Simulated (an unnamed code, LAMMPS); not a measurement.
# A frame of amorphous poly(vinyl chloride) (as short chains C22Cl10H36) from 300 K (136 atoms): where an added charge goes, part 2 of 4

Aim: add and remove one electron in a frame of amorphous poly(vinyl chloride) (as short chains C22Cl10H36) from 300 K (136 atoms), with atoms held and relaxed, and read trapping energy and localisation.

unnamed code; Kohn-Sham DFT, PBE+D4, PAW (set soft_2), plane waves.

The cell: 44 C, 20 Cl and 72 H. The network of contacts between molecules at the start is that of the classical potential that made the cell. Only the Γ point is sampled, in a cell whose shortest periodic width is 12 Å.

So far. Step 2 (Single point at the start): The r.m.s. force at the start is 0.93 eV/Å. Step 3 (Relaxation): The relaxation converged after 19 steps, 6.27 eV below its start, with a largest force component of 0.027 eV/Å.

## 4. Single point at the relaxed geometry

One more single point at the end of the walk gives the fuller output and checks the residual forces.

Input file input.yaml:

```yaml
crystal:
  lattice:
    - [11.63823, 0.0, 0.0]
    - [0.0, 11.63823, 0.0]
    - [0.0, 0.0, 11.63823]
  atoms:
    - { symbol: C, position: [0.01639, 0.52482, 0.79561] }
    - { symbol: C, position: [0.90466, 0.59292, 0.80136] }
    - { symbol: C, position: [0.88465, 0.67839, 0.70434] }
    - { symbol: Cl, position: [0.9915, 0.7927, 0.71274] }
    - { symbol: C, position: [0.88916, 0.6297, 0.58289] }
    - { symbol: C, position: [0.80544, 0.53108, 0.56578] }
    [... 124 atom lines left out ...]
    - { symbol: H, position: [0.49309, 0.84446, 0.69795] }
    - { symbol: H, position: [0.40808, 0.86767, 0.57409] }
    - { symbol: H, position: [0.59299, 0.03461, 0.6612] }
    - { symbol: H, position: [0.44446, 0.13999, 0.54899] }
    - { symbol: H, position: [0.44658, 0.03146, 0.44143] }
    - { symbol: H, position: [0.56951, 0.12048, 0.46486] }
kpoints:
  mp_grid: { grid: [1, 1, 1] }
hamiltonian:
  xc: pbe
  dispersion: d4
scf:
  occupations: { method: fixed }
output:
  forces: true
  stress: true
  populations: true
  dos:
    method: { smearing: { sigma: 0.1 } }
    de: 0.1
    projected: { site_lists: { C: [C], Cl: [Cl], H: [H] } }
  eigenvalues: true
  write_density: true
  write_potential: true
  volumetric_format: npy
```

The run is started by

```bash
> dft run input.yaml --threads 4 --pin off --max-ram 8192MiB --backend cpu --events-out ev --progress --plain --runs-dir out
```

Numbers of over 12 decimals in the logs are rounded to 6 here.

What it wrote:

```text
[...]
Crystal: 136 atoms, lattice volume = 1576.380 Å³
Basis set: ecut = 420 eV, 31031 PW (Γ), exchange–correlation on 160×160×160 points (8 copies of the dense FFT grid, shifted against one another)
Bands: 330, of which v1, the nominal top of the filled ones, is band 194 counted from 1 (193 counted from 0)
Symmetry: 1 space group operations
[...]
k-points: 1
[...]
SCF iter   1: F=—  HF=-33808.525660 eV  |F-HF|=—  |Δ(HF+E_count)|=         —  Δρ=3.35e-3  dr2=2.67e-1  ethr=1.77e-3  ⟨swp⟩=5.0  Hψ=1120  notcnv=0  defer=134
[...]
SCF iter   8: F=-33808.500180 eV  HF=-33808.500180 eV  |F-HF|=7.76e-9  |Δ(HF+E_count)|=   3.60e-7  Δρ=1.73e-6  dr2=6.10e-8  ethr=2.58e-11  ⟨swp⟩=22.0  Hψ=3172  notcnv=0
SCF 1 converged in 8 iterations: F = -33808.500180 eV  dr2 = 6.10e-8
[...]
WARN: The input density's exchange-correlation potential varies sharply where the density is thin. Do not read a vacuum level from v_tot or v_xc, or from such a field of the output density. On a cell that repeats whose density bears no net charge and no dipole along the vacuum's axis use v_es (v_loc + v_h of the components); [...]
SCF converged after 8 iterations
Free energy (F): -33808.500180 eV
[...]
Internal energy: -33808.500180 eV  (E = F + TS)
E sigma→0 (E₀):  -33808.500180 eV
Fermi energy:    -0.118284 eV
[...]
--- Forces (eV/Å), atoms counted from 1 ---
  atom   1  C     -0.00657027    -0.01108091     0.00005570
  atom   2  C      0.02353956     0.00830230    -0.00116413
  atom   3  C     -0.00884620    -0.01094495     0.00384664
  atom   4  Cl    -0.00455585     0.00516540    -0.00379952
  atom   5  C     -0.00661117    -0.00188660    -0.00174432
  atom   6  C      0.00405219    -0.01000939    -0.00071071
  atom   7  Cl    -0.00070662     0.00219427    -0.00661593
  atom   8  C      0.01226607     0.00972916    -0.00200541
  atom   9  C      0.01558613    -0.00707952     0.00135025
  atom  10  Cl     0.00384163     0.00472504     0.01760073
  atom  11  C     -0.02799574    -0.00748780    -0.01287402
  atom  12  C     -0.00442028    -0.00736125     0.00489930
  atom  13  Cl     0.00966755     0.00597333    -0.00542110
  atom  14  C     -0.01235519     0.00271425     0.01454843
[...]
atom 135  H     -0.00128204    -0.00075545     0.00172643
  atom 136  H      0.00221622     0.00537172     0.00009312
  max |Σ_I F_I| component: 5.85e-5 eV/Å
--- Stress (GPa, compression-positive) ---
        0.132832       0.228417      -0.066006
        0.228417       0.415831       0.005120
       -0.066007       0.005120       0.236573
  P = ⅓ Tr σ = 0.2617 GPa (2.617 kbar)
--- Band table (eV) ---
[...]
--- Löwdin populations: 136 sites ---
  site symbol       q [e]
     0      C      4.4596
     1      C      4.2669
     2      C      4.0417
[...]
135      H      0.7868
  spilling = 0.009943 (of n_electrons = 388.000000)
```

Run time: 9.9 s. Hardware: 4 threads of Intel Xeon 6975P-C (Granite Rapids), shared host; peak memory 1.9 GiB; 37 s of CPU time.

The program notes that the exchange-correlation potential is rough where the density is thin.

Read from the output:

```
free energy                                      : -33808.5002 eV
free energy per atom                             : -248.5919 eV/atom
SCF cycles                                       : 8
pressure                                         : 0.2617 GPa
r.m.s. force component                           : 0.00613 eV/Å
longest force                                    : 0.04039 eV/Å
Fermi energy                                     : -0.1183 eV
gap (highest filled to lowest empty level) : 4.828 eV
spilling of the projection                       : 0.009943
```

Löwdin charges by element (they lack the spilled electrons, 0.028 e an atom on average):

| element | coordination | atoms | mean charge (e) | spread | least | most |
| --- | --- | --- | --- | --- | --- | --- |
| C | all | 44 | -0.184 | 0.141 | -0.460 | -0.0259 |
| Cl | all | 20 | -0.102 | 0.0103 | -0.126 | -0.0817 |
| H | all | 72 | 0.194 | 0.0105 | 0.170 | 0.222 |

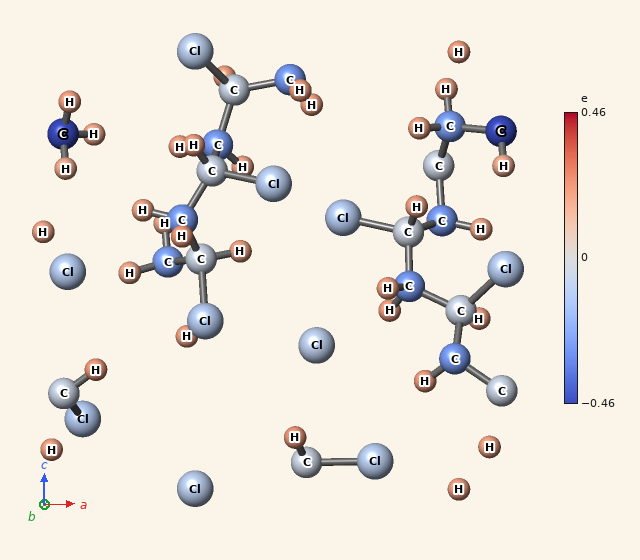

Atoms coloured by Löwdin charge. Drawn is a slice 4 Å thick, seen along the normal of the ac plane. Bonds to atoms that aren't drawn are left out.

States in the cell by windows of 1 eV, zero at the Fermi level; the larger projections on atomic orbitals stand beside the total:

| from (eV) | to (eV) | total | C p | Cl p | H s | C s | Cl s |
| --- | --- | --- | --- | --- | --- | --- | --- |
| -17 | -16 | 8.0 | 0.4 | 0.2 | 1.1 | 3.9 | 2.3 |
| -16 | -15 | 22.8 | 2.4 | 0.6 | 1.8 | 7.8 | 10.1 |
| -15 | -14 | 9.2 | 1.2 | 0.2 | 0.3 | 1.7 | 5.8 |
| -14 | -13 | 14.5 | 2.3 | 0.0 | 1.1 | 3.8 | 7.1 |
| -13 | -12 | 18.4 | 3.4 | 0.1 | 2.3 | 6.8 | 5.7 |
| -12 | -11 | 11.1 | 2.8 | 0.1 | 2.1 | 5.2 | 0.9 |
| -11 | -10 | 4.9 | 1.3 | 0.2 | 0.8 | 1.9 | 0.6 |
| -10 | -9 | 11.9 | 3.5 | 0.6 | 2.4 | 4.2 | 1.0 |
| -9 | -8 | 16.4 | 5.6 | 1.0 | 4.1 | 4.4 | 1.0 |
| -8 | -7 | 10.8 | 3.7 | 0.9 | 2.8 | 2.5 | 0.7 |
| -7 | -6 | 15.9 | 10.7 | 1.6 | 2.5 | 0.2 | 0.4 |
| -6 | -5 | 32.7 | 21.1 | 4.9 | 4.7 | 0.5 | 1.0 |
| -5 | -4 | 31.6 | 19.6 | 5.5 | 5.3 | 0.5 | 0.5 |
| -4 | -3 | 38.4 | 21.9 | 7.6 | 7.9 | 0.4 | 0.2 |
| -3 | -2 | 56.2 | 28.3 | 13.5 | 13.5 | 0.3 | 0.2 |
| -2 | -1 | 36.0 | 5.4 | 26.8 | 3.2 | 0.3 | 0.0 |
| -1 | 0 | 48.7 | 5.8 | 40.2 | 2.1 | 0.3 | 0.0 |
| 0 | 1 | 0.5 | 0.1 | 0.4 | 0.0 | 0.0 | 0.0 |
| 1 | 4 | 0.0 | 0.0 | 0.0 | 0.0 | 0.0 | 0.0 |
| 4 | 5 | 4.0 | 1.3 | 1.1 | 0.4 | 0.4 | 0.2 |

With fixed occupations the program's Fermi level is the highest filled level; weight inside the gap is the broadening of levels at its edges.

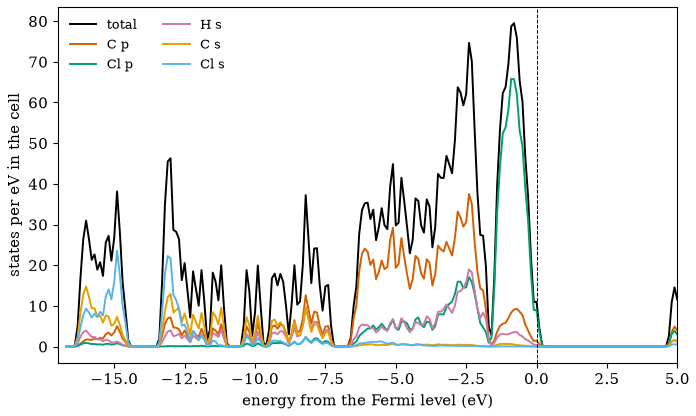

Total and projected density of states, with the broadening of the input.

The levels nearest the highest filled one (over half full), pooled over k-points and spins:

| level less the highest filled one (eV) | occupation |
| --- | --- |
| -0.428 | 2 |
| -0.354 | 2 |
| -0.302 | 2 |
| -0.288 | 2 |
| -0.185 | 2 |
| 0 | 2 |
| 4.83 | 0 |
| 4.96 | 0 |
| 5.16 | 0 |
| 5.19 | 0 |
| 5.24 | 0 |
| 5.25 | 0 |

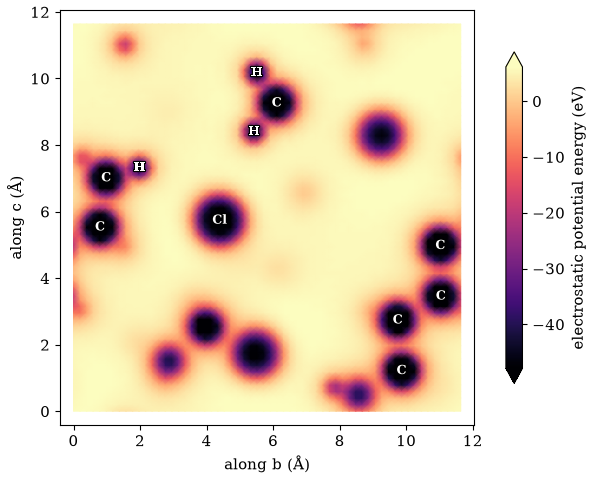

Electrostatic potential energy in the bc plane at fractional x = 0.028, with atoms of C and Cl and H within 0.2 Å of it. With pseudopotentials it is smooth inside the atoms' cores, unlike the true potential.

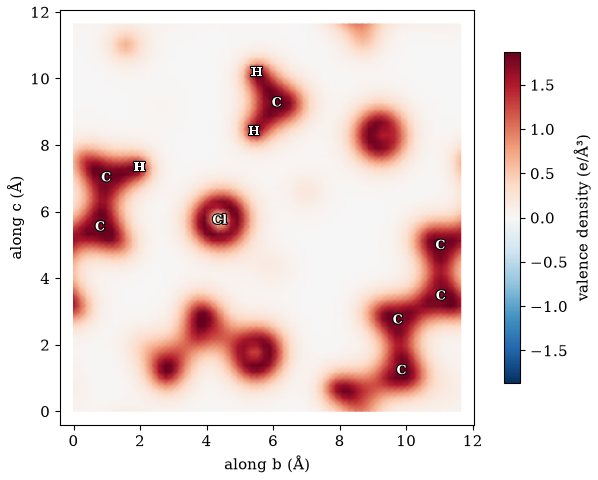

Valence density in the bc plane at fractional x = 0.028, with atoms of C and Cl and H within 0.2 Å of it. It is the smooth field of the valence electrons, not physical close to the nuclei.

Between filled and empty levels lie 4.83 eV (at Γ alone); a semilocal functional tends to put such gaps too low. In a disordered cell it changes from sample to sample, and tail or defect levels can set it. Mean Löwdin charges: C -0.18, Cl -0.10, H +0.19 e (they miss 0.99 % of the electrons, so they add up to more than the cell's charge). The largest share in the top eV of filled states is Cl p (83 % of the projected weight), and in the lowest eV of empty states C p (39 % of the projected weight).

## 5. An extra electron, atoms held

The electron count changes by one with the atoms held: a vertical process, on a uniform background, with spin and a narrow Fermi–Dirac smearing. Its energy against the neutral cell hangs on the program's zero of potential.

Input file input.yaml:

```yaml
crystal:
  lattice:
    - [11.63823, 0.0, 0.0]
    - [0.0, 11.63823, 0.0]
    - [0.0, 0.0, 11.63823]
  atoms:
    [... the 136 atom lines of step 4 ...]
total_charge: -1
kpoints:
  mp_grid: { grid: [1, 1, 1] }
hamiltonian:
  xc: pbe
  dispersion: d4
scf:
  occupations: { method: fermi_dirac, width: 0.01 }
  lower_state_search: "off"
output:
  forces: true
  stress: true
  populations: intrinsic
  dos:
    method: { smearing: { sigma: 0.15 } }
    de: 0.1
    projected: { site_lists: { C: [C], Cl: [Cl], H: [H] } }
  eigenvalues: true
  write_density: true
  write_potential: true
  volumetric_format: npy
magnetization:
  spin_polarized: true
  initial_magnetization: 1
```

What it wrote:

```text
[...]
Crystal: 136 atoms, lattice volume = 1576.380 Å³
Basis set: ecut = 420 eV, 31031 PW (Γ), exchange–correlation on 160×160×160 points (8 copies of the dense FFT grid, shifted against one another)
Bands: 331, of which v1, the nominal top of the filled ones, is band 195 counted from 1 (194 counted from 0)
Symmetry: 1 space group operations
[...]
k-points: 1
[...]
Starting moments: Σ|m| = 1 μB on 136 of 136 sites
[...]
SCF iter   1: F=—  HF=-33896.497498 eV  |F-HF|=—  |Δ(HF+E_count)|=         —  Δρ=5.68e-2 (↑5.64e-2 ↓5.68e-2)  dr2=3.00e2  dr2_m=3.12e-2  M=1.000 μB ∫|m|=1.019 μB  β_m=1.00  ethr=3.10e-3  ⟨swp⟩=6.0  Hψ=3006  notcnv=0  defer=30
[...]
spin=Collinear: Resta preconditioning applied to the charge; magnetization (m = ρ↑ − ρ↓) channel mixes plain (no charge-response kernel on spin).
SCF iter   2: F=—  HF=-33832.205531 eV  |F-HF|=—  |Δ(HF+E_count)|=         —  Δρ=3.37e-2 (↑3.36e-2 ↓3.37e-2)  dr2=8.59e1  dr2_m=5.65e-3  M=0.999 μB ∫|m|=1.049 μB  β_m=0.30  ethr=3.10e-3  ⟨swp⟩=3.0  Hψ=1178  notcnv=0  defer=259
[...]
SCF iter  10: F=—  HF=-33803.757965 eV  |F-HF|=—  |Δ(HF+E_count)|=   3.54e-3  Δρ=4.73e-4 (↑4.73e-4 ↓2.70e-4)  dr2=6.00e-3  dr2_m=1.47e-3  M=0.993 μB ∫|m|=1.057 μB  β_m=0.30  ethr=8.95e-6  ⟨swp⟩=3.5  Hψ=711  notcnv=0  defer=248
[...]
spin-set hold released at iteration 10 (site moments contracting): the magnetisation degrees of freedom join the quasi-Newton model from the next iteration; the mixer history was flushed
SCF iter  11: F=—  HF=-33803.759118 eV  |F-HF|=—  |Δ(HF+E_count)|=   1.15e-3  Δρ=4.01e-4 (↑4.01e-4 ↓2.02e-4)  dr2=1.51e-2  dr2_m=5.08e-4  M=0.997 μB ∫|m|=1.064 μB  β_m=0.24  ethr=1.54e-6  ⟨swp⟩=3.0  Hψ=733  notcnv=0  defer=248
SCF iter  12: F=—  HF=-33803.758741 eV  |F-HF|=—  |Δ(HF+E_count)|=   3.77e-4  Δρ=4.12e-4 (↑4.12e-4 ↓1.80e-4)  dr2=5.27e-3  dr2_m=1.07e-3  M=0.996 μB ∫|m|=1.064 μB  β_m=0.20  ethr=1.54e-6  ⟨swp⟩=2.5  Hψ=430  notcnv=0  defer=248
[...]
SCF iter  21: F=-33803.760223 eV  HF=-33803.760223 eV  |F-HF|=9.12e-9  |Δ(HF+E_count)|=  8.37e-10  Δρ=4.42e-7 (↑4.42e-7 ↓5.65e-8)  dr2=1.15e-8  dr2_m=7.52e-10  M=0.999 μB ∫|m|=1.080 μB  β_m=0.62  ethr=1.48e-12  ⟨swp⟩=5.5  Hψ=2997  notcnv=0
SCF iter  22: F=-33803.760223 eV  HF=-33803.760223 eV  |F-HF|=9.46e-10  |Δ(HF+E_count)|=  1.16e-10  Δρ=1.47e-7 (↑1.47e-7 ↓2.84e-8)  dr2=1.27e-9  dr2_m=8.58e-11  M=0.999 μB ∫|m|=1.080 μB  ethr=1.48e-12  ⟨swp⟩=5.0  Hψ=2419  notcnv=0
SCF 1 converged in 22 iterations: F = -33803.760223 eV  dr2 = 1.27e-9
[...]
SCF converged after 22 iterations
Magnetization: 0.9992 μB (194.9996 up, 194.0004 down)
Absolute magnetization: 1.0780 μB (∫|ρ↑−ρ↓|, with the PAW one-centre terms)
[...]
Per-site moments (μB) at R_I (Å): [(0.000183683, 0.452703), (-0.000189653, 0.452201), (0.00499671, 0.452002), (0.00496408, 0.752271), (0.000343145, 0.453555), [...]
Free energy (F): -33803.760223 eV
[...]
Internal energy: -33803.752974 eV  (E = F + TS)
E sigma→0 (E₀):  -33803.756598 eV
Entropy (-TS):   -0.007250 eV (-0.053 meV/atom)
Fermi energy:    4.912860 eV
[...]
Σ components = -33803.760223   (vs F -33803.760223, Δ=0.00e0)
--- Forces (eV/Å), atoms counted from 1 ---
  atom   1  C     -0.00078042    -0.01115230     0.01671973
  atom   2  C     -0.00034532     0.01200765    -0.02340577
  atom   3  C     -0.18139898    -0.03659831    -0.04204104
  atom   4  Cl     0.16892417     0.05180747     0.05051767
[...]
atom 136  H      0.02331050    -0.00619378    -0.04452290
  max |Σ_I F_I| component: 8.79e-6 eV/Å
--- Stress (GPa, compression-positive) ---
        0.678294       0.255950      -0.296844
        0.255950       0.496398       0.019681
       -0.296844       0.019681       0.225069
  P = ⅓ Tr σ = 0.4666 GPa (4.666 kbar)
--- Band table (eV) ---
[...]
--- intrinsic populations: 136 sites ---
  site symbol       q [e]    m [muB]
     0      C      4.5219     0.0014
     1      C      4.3226    -0.0005
     2      C      4.1119     0.0246
[...]
135      H      0.8092     0.0028
  spilling = 0.000000 (of n_electrons = 389.000000)
```

Wall time 35 s (4 threads); peak memory 3 GiB.

An extra electron, atoms held: the energy stands 4.74 eV above that of the reference, with a moment of 1.00 μB.

The levels nearest the highest filled one (over half full), pooled over k-points and spins:

| level less the highest filled one (eV) | occupation |
| --- | --- |
| -5.12 | 1 |
| -5.04 | 1 |
| -5.04 | 1 |
| 0 | 0.883 |
| 0.0405 | 0.117 |
| 0.0985 | 0 |
| 0.126 | 0 |
| 0.134 | 0 |

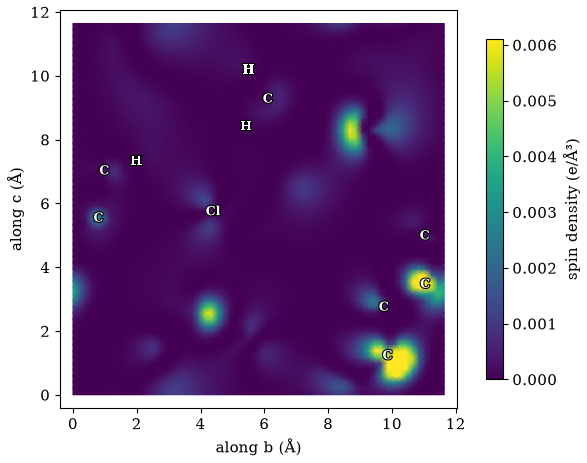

Spin density in the bc plane at fractional x = 0.028, with atoms of C and Cl and H within 0.2 Å of it.

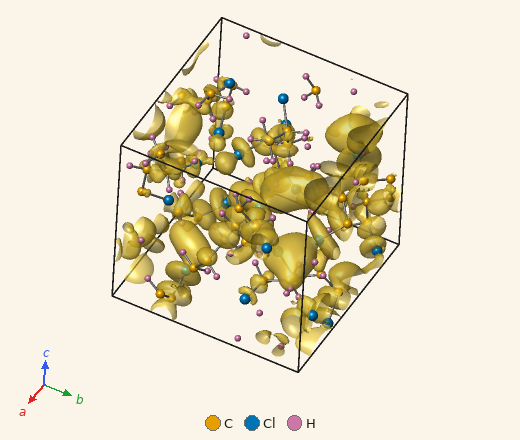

Surface of spin density = 0.0014 e/Å³, which holds about 70 % of the integral of its size. Bonds to atoms that aren't drawn are left out.

[end of part 2 of 4]

[Logs are printed without paths, hosts, clocks, repeated set-up lines and the standing remarks that a program may print on its own settings, such as how far it seeks lower states.]

[Hosts, paths, dates, database ids (printed as entryN), source tags and the programs' standing remarks are cut or masked in the printed files.]
